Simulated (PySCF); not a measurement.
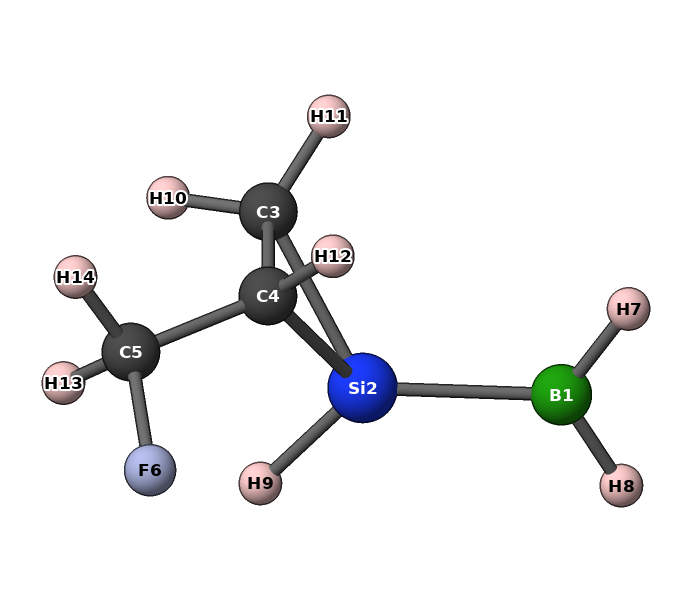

The questions are on ESP-fitted charges. The computed structure is the end point of a GFN2-xTB optimisation. No frequency run is at hand to confirm it as a minimum. Level of theory: PBE0/pcSseg-1, gas phase (PySCF 2.14.0).

Give the ESP-fitted charges atom by atom.

| atom | value (e) |
| --- | --- |
| B1 | 0.17 |
| Si2 | 0.10 |
| C3 | −0.55 |
| C4 | −0.07 |
| C5 | 0.02 |
| F6 | −0.26 |
| H7 | −0.07 |
| H8 | −0.07 |
| H9 | −0.01 |
| H10 | 0.19 |
| H11 | 0.20 |
| H12 | 0.13 |
| H13 | 0.11 |
| H14 | 0.10 |

The geometry is semi-empirical. Around B, Si such bond lengths and angles can be off by a tenth of an ångström or more and by several degrees, and values that hang on the shape move with them.

The PBE0/pcSseg-1 NMR shielding run behind this (14 atoms in its input) took 17 s (wall time) on one thread of Arm Neoverse V2, with a peak memory of 0.7 GiB. The host was shared with other jobs.
